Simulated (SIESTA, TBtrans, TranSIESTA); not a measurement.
# Green-function transport: Bi chain with one bond drawn out by 0.3 Å, first of a series, part 5 of 5

How does the conductance change along a series of junctions, the first being Bi chain with one bond drawn out by 0.3 Å? The current runs along the third cell vector; the first and last atoms are layers of the leads.

SIESTA 5.4.2, TranSIESTA 5.4.2 and TBtrans 5.4.2; PBE, numerical atomic orbitals (SZP), PseudoDojo norm-conserving files converted to PSML; Green functions with half-infinite leads (the session's first sound run).

So far, transmission at the Fermi level: step 4 (transmission at zero bias, case stretch 0.3 Å) 2.73; step 16 (another cell, case stretch 1.8 Å, bias 0.5 V) 0.213; step 17 (another cell, case stretch 2.5 Å) 0.0339; step 19 (another cell, case stretch 2.5 Å, bias 0.5 V) 0.0335; step 20 (another cell, case stretch 3.2 Å) 0.00312.

## (22) Self-consistent junction under bias, box 9 × 9 × 32.2 Å, case stretch 3.2 Å, bias 0.5 V

This step: PBE, numerical atomic orbitals (SZP), PseudoDojo norm-conserving files converted to PSML; open system by non-equilibrium Green functions (TranSIESTA 5.4.2).

At this level the bias starts from its own zero-bias density: 0.5 V.

Input file DEV.fdf:

```
SystemLabel DEV
NumberOfAtoms 10
NumberOfSpecies 1
%block ChemicalSpeciesLabel
  1 83 Bi
%endblock ChemicalSpeciesLabel
LatticeConstant 1.0 Ang
%block LatticeVectors
  9.000000 0.000000 0.000000
  0.000000 9.000000 0.000000
  0.000000 0.000000 32.200000
%endblock LatticeVectors
AtomicCoordinatesFormat Ang
%block AtomicCoordinatesAndAtomicSpecies
  4.500000 4.500000 1.450000 1
  4.500000 4.500000 4.350000 1
  4.500000 4.500000 7.250000 1
  4.500000 4.500000 10.150000 1
  4.500000 4.500000 13.050000 1
  4.500000 4.500000 19.150000 1
  4.500000 4.500000 22.050000 1
  4.500000 4.500000 24.950000 1
  4.500000 4.500000 27.850000 1
  4.500000 4.500000 30.750000 1
%endblock AtomicCoordinatesAndAtomicSpecies
XC.Functional GGA
XC.Authors PBE
PAO.BasisSize SZP
PAO.EnergyShift 0.01 Ry
PAO.SplitNorm 0.15
Mesh.Cutoff 250 Ry
ElectronicTemperature 300 K
Spin non-polarized
MaxSCFIterations 120
SCF.MustConverge true
SCF.DM.Tolerance 0.002
SCF.H.Tolerance 0.03 eV
TS.SCF.DM.Tolerance 0.0001
TS.SCF.H.Tolerance 3.675e-04 Ry
SCF.Mixer.Method Pulay
SCF.Mixer.Weight 0.1
SCF.Mixer.History 4
WriteMullikenPop 1
%block kgrid.MonkhorstPack
  1 0 0 0.0
  0 1 0 0.0
  0 0 5 0.0
%endblock kgrid.MonkhorstPack
%block TS.Elecs
  Left
  Right
%endblock TS.Elecs
%block TS.Elec.Left
  HS ELEC.TSHS
  chemical-potential Left
  semi-inf-direction -A3
  electrode-position 1
  bulk true
  Eta 0.0001 eV
  Out-of-core true
  tbt.Out-of-core false
%endblock TS.Elec.Left
%block TS.Elec.Right
  HS ELEC.TSHS
  chemical-potential Right
  semi-inf-direction +A3
  electrode-position end -1
  bulk true
  Eta 0.0001 eV
  Out-of-core true
  tbt.Out-of-core false
%endblock TS.Elec.Right
%block TS.ChemPots
  Left
  Right
%endblock TS.ChemPots
%block TS.ChemPot.Left
  mu V/2
  contour.eq
    begin
      C-Left
      T-Left
    end
%endblock TS.ChemPot.Left
%block TS.Contour.C-Left
  part circle
  from -50.0 eV + V/2 to -10 kT + V/2
  points 25
  method g-legendre
%endblock TS.Contour.C-Left
%block TS.Contour.T-Left
  part tail
  from prev to inf
  points 10
  method g-fermi
%endblock TS.Contour.T-Left
%block TS.ChemPot.Right
  mu -V/2
  contour.eq
    begin
      C-Right
      T-Right
    end
%endblock TS.ChemPot.Right
%block TS.Contour.C-Right
  part circle
  from -50.0 eV - V/2 to -10 kT - V/2
  points 25
  method g-legendre
%endblock TS.Contour.C-Right
%block TS.Contour.T-Right
  part tail
  from prev to inf
  points 10
  method g-fermi
%endblock TS.Contour.T-Right
TS.Elecs.Neglect.Principal true
TS.Contours.Eq.Pole 2.5 eV
%block TS.Contours.nEq
  neq
%endblock TS.Contours.nEq
%block TS.Contour.nEq.neq
  part line
  from -|V|/2 - 5 kT to |V|/2 + 5 kT
  delta 0.02 eV
  method mid-rule
%endblock TS.Contour.nEq.neq
SaveElectrostaticPotential true
DM.UseSaveDM true
SolutionMethod transiesta
TS.Voltage 0.5 eV
TS.SCF.dQ.Converge false
TS.Contours.nEq.Eta 0.005 eV
```

Run with:

```console
> OMP_NUM_THREADS=1 mpirun -n 2 siesta DEV.fdf > s5.scf0.5.out
```

Output:

```text
[...]
initatomlists: Number of atoms, orbitals, and projectors:     10   140   180
siesta: k-grid: Number of k-points = 3
ts: Voltage                                         =    0.5000 Volts
Attempting to read DM, EDM from TSDE file... Succeeded...
InitMesh: MESH = 90 x 90 x 320 = 2592000
[...]
iscf     Eharris(eV)        E_KS(eV)     FreeEng(eV)     dDmax    Ef(eV) dHmax(eV)
[...]
ts-scf:    7   -26189.175267   -26189.169420   -26189.169420  0.000430 -4.185384  0.010435
ts-q:    59.257    44.270     0.728    44.270     0.724  0.809E-02
[...]
ts-q:    59.256    44.270     0.728    44.270     0.724  0.770E-02
ts-scf:   10   -26189.169036   -26189.168924   -26189.168924  0.000037 -4.185384  0.002374
[...]
SCF Convergence by DM+H criterion
max |DM_out - DM_in|         :     0.0000372981
max |H_out - H_in|      (eV) :     0.0023735129
     Q(TS) - Q(dev)          :     0.0076998655
SCF cycle converged after 10 iterations
Total charge                  [Q]  :    150.00770
Excess charge                [dQ]  :  7.69987E-03
siesta:         Total =  -22300.233943
siesta:         Fermi =      -4.185384
dhscf: Vacuum level (max, mean) =    0.304842   -0.107815 eV
Job completed
```

The job ended after 32 s (2 MPI ranks of Intel Xeon Platinum 8259CL at 2.50GHz (Skylake/Cascade Lake), shared host; peak memory 0.69 GiB).

The open region is not held to a fixed charge; it ends 0.0077 electron over neutrality, which is small.

## (23) Transmission and current under bias, box 9 × 9 × 32.2 Å, case stretch 3.2 Å, bias 0.5 V

This step: PBE, numerical atomic orbitals (SZP), PseudoDojo norm-conserving files converted to PSML; open system by non-equilibrium Green functions (TBtrans 5.4.2).

Input file TBT.fdf:

```
TS.Voltage 0.5 eV
%block TBT.k
  1 0 0 0.0
  0 1 0 0.0
  0 0 1 0.0
%endblock TBT.k
%block TBT.Contour.line
  from -2.0125 eV to 2.0125 eV
  delta 0.025 eV
  method mid-rule
%endblock TBT.Contour.line
TBT.T.Bulk true
TBT.DOS.Gf true
TBT.T.Eig 3
TBT.Elecs.Eta 0.0001 eV
TBT.DOS.A true
TBT.Current.Orb true
%include DEV.fdf
```

Run with:

```console
> OMP_NUM_THREADS=1 mpirun -n 2 tbtrans TBT.fdf > s5.tbt0.5.out
```

Output:

```text
[set-up: chosen lines alone; mixer, timer, moment and ruler lines and repeats of a warning are left out throughout]
                           *  WELCOME TO TBtrans  *
reinit: Reading from file TBT.fdf
reinit: System Label: DEV
tbt: Number of transport k-points = 1
tbt: Electronic temperature (reference)             =  300.0000 K
tbt: Voltage                                        =    0.5000 Volts
tbt:           >> Electrodes <<
tbt: >> Left
tbt:   Chemical shift                               =    0.250000 eV
tbt:   Electronic temperature                       =  300.000000 K
[...]
tbt:   Chemical shift                               =   -0.250000 eV
tbt:   Electronic temperature                       =  300.000000 K
tbt:   Electrode self-energy imaginary Eta          =  0.1000E-03 eV
ts:              >> TBtrans contour <<
 Left principal cell is perfect!
 Right principal cell is perfect!
Region (4): [A]-device
  [ 4 -- 7 ]
  [ 1 -- 3 ]
  [ 4 -- 5 ]
  [ 8 -- 10 ]
  [ 6 -- 7 ]
Region (4): [TRI] device region
tbt: [memory] sum of electrode and sparse: 395.531 kB
tbt: Estimated file size of DEV.TBT.nc: 1.196 MB
[...]
Currents (ensure entire Fermi function window):
Left -> Right, V [V] / I [A]: 0.500000     V / 0.601882E-07 A
Left -> Right, V [V] / P [W]: 0.500000     V / -.141123E-07 W
```

Elapsed: 2.7 s, on 2 MPI ranks; peak memory 0.22 GiB.

The current is 0.120 μA for both spins, so I/V is 0.00311 G0. TBtrans prints one spin, half of that. By hand: Landauer's sum over the window from -0.25 to 0.25 eV: T at five even points is 0.00260, 0.00284, 0.00310, 0.00337, 0.00364, Simpson's rule gives a mean of 0.00311, and I ≈ 77.48 µS × 0.00311 × 0.5 V = 0.120 μA, with sharp Fermi edges.

## (24) Trend over the series

This step: conductance over a series of junctions (SIESTA post-processed).

The members are gathered to read the trend.

Conductance against stretch:

| stretch (Å) | conductance (G0 = 2e²/h, a cell) |
| --- | --- |
| 0.30 | 2.73 |
| 0.70 | 1.82 |
| 1.20 | 0.796 |
| 1.80 | 0.217 |
| 2.50 | 0.0339 |
| 3.20 | 0.00312 |

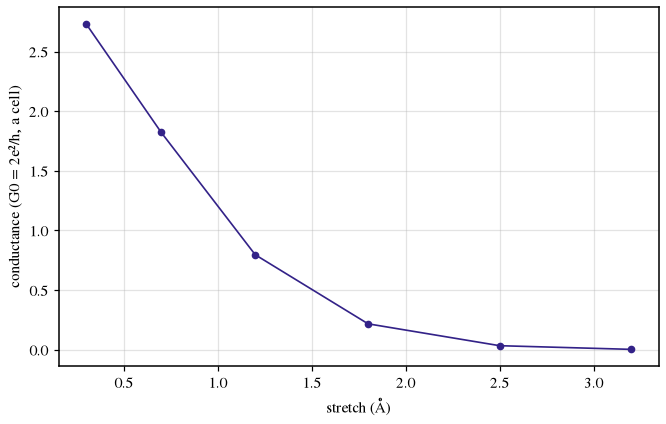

Conductance, plotted against stretch.

The thermopower by stretch:

| stretch (Å) | thermopower (μV/K) |
| --- | --- |
| 0.30 | -0.313 |
| 0.70 | -1.19 |
| 1.20 | -2.11 |
| 1.80 | -3.10 |
| 2.50 | -4.12 |
| 3.20 | -4.95 |

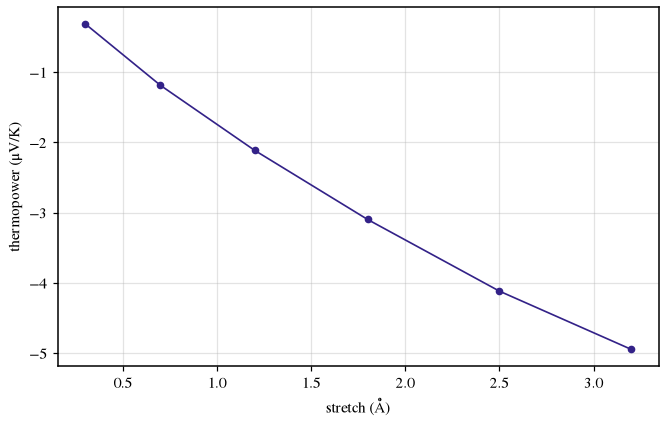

Thermopower, plotted against stretch.

## (25) Results

```json
{
  "conductance, stretch 0.3 Å": "2.73 G₀",
  "conductance, stretch 3.2 Å": "0.00312 G₀"
}
```

The conductance goes from 2.73 to 0.00312 G0 as the stretch goes from 0.3 to 3.2 Å, falling at every step. In the case stretch 0.3 Å the junction passes 91 % of what the lead's channels allow, close to ballistic. The geometry stands as built, unrelaxed; at zero bias the first case bears forces up to 0.57 eV/Å on atoms away from the electrode layers. The gap nears the reach of the confined orbitals, which cut the vacuum tails short, so tunnelling comes out too weak there. The leads are evenly spaced chains of single atoms, an idealisation: real ones can dimerise or buckle, and some carry moments. Spin-orbit coupling is left out. Of the session's 31 records, 9 are not shown: repeated electrode runs and relaxations, cycles of the same form as earlier ones, some side tests of settings, or summaries that rest on unsound runs.

[Logs are printed without paths, hosts, clocks, repeated set-up lines and the standing remarks that a program may print on its own settings, such as how far it seeks lower states.]

[Hosts, paths, dates, database ids (printed as entryN), source tags and the programs' standing remarks are cut or masked in the printed files.]

[The hand estimate by Mott's formula is printed only where it lies within 25 % of the full integral.]
